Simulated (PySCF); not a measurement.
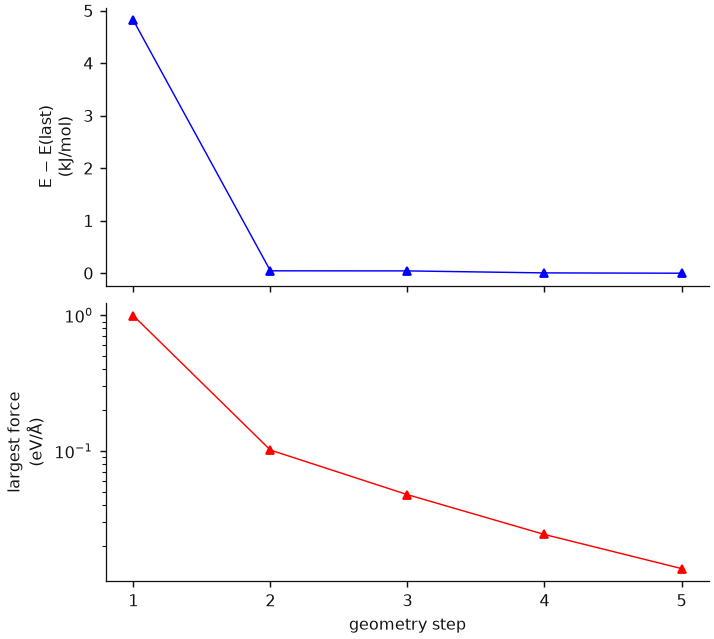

History of a geometry optimisation.

Phenolate (SMILES [O-]c1ccccc1) (charge −1); PBE0-D3(BJ)/def2-SVP, geometry optimisation (PySCF).

How did the optimisation end?

The optimisation met its thresholds at geometry 5, counting the start as the first. The energy fell by about 4.8 kJ/mol from the first step to the last. The largest force goes from about 0.99 eV/Å at the start to 0.014 eV/Å at the end.

Time and hardware: the PBE0-D3(BJ)/def2-SVP geometry optimisation behind this (12 atoms in its input) took 39 s (wall time) on one thread (processor not recorded).
